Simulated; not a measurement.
# Neighbours in LaH₃, shell by shell

LaH₃ (space group Amm2, No. 38); a = 4.373 Å, b = 7.208 Å and c = 4.083 Å. The picture shows the structure after relaxing cell and atoms with PBE.

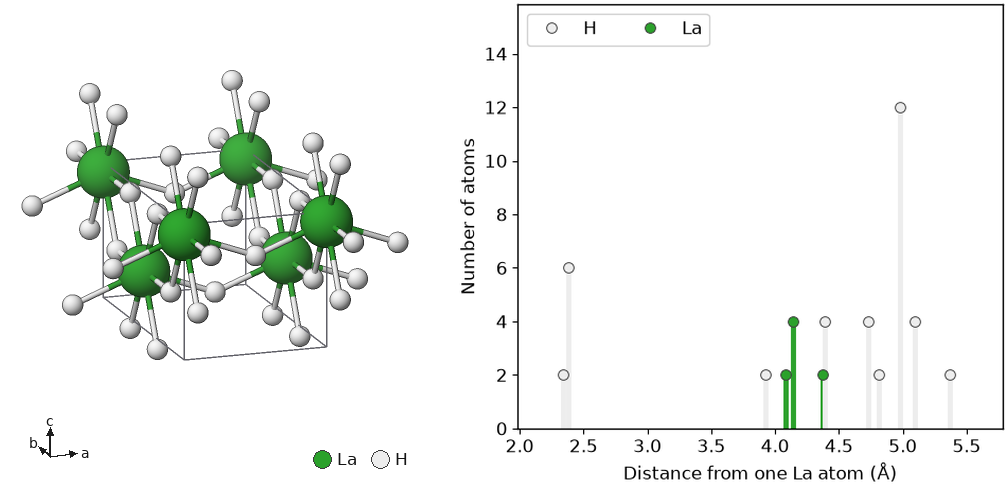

Counting outward from one La, the atoms come in shells: 2 H at 2.34 Å, 6 H at 2.38 Å, 2 H at 3.92 Å and 2 La at 4.08 Å. These are the distances at which a pair distribution function of the crystal peaks. The nearest other La atoms lie 4.08 Å away, 1.75 times as far as the first shell.

| distance (Å) | element | atoms |
| --- | --- | --- |
| 2.336 | H | 2 |
| 2.380 | H | 6 |
| 3.924 | H | 2 |
| 4.083 | La | 2 |
| 4.142 | La | 4 |
| 4.373 | La | 2 |
| 4.388 | H | 4 |
| 4.732 | H | 4 |
| 4.816 | H | 2 |
| 4.979 | H | 12 |
| 5.097 | H | 4 |
| 5.372 | H | 2 |

The structure was constructed for the calculation and doesn't come from an experiment.

Cost of the run (cell relaxation, PBE, LaH3, 4 atoms, k-mesh 6×8×8, cutoff 420 eV): 3.1 s of wall time on 4 threads of Arm Neoverse V2, shared host.
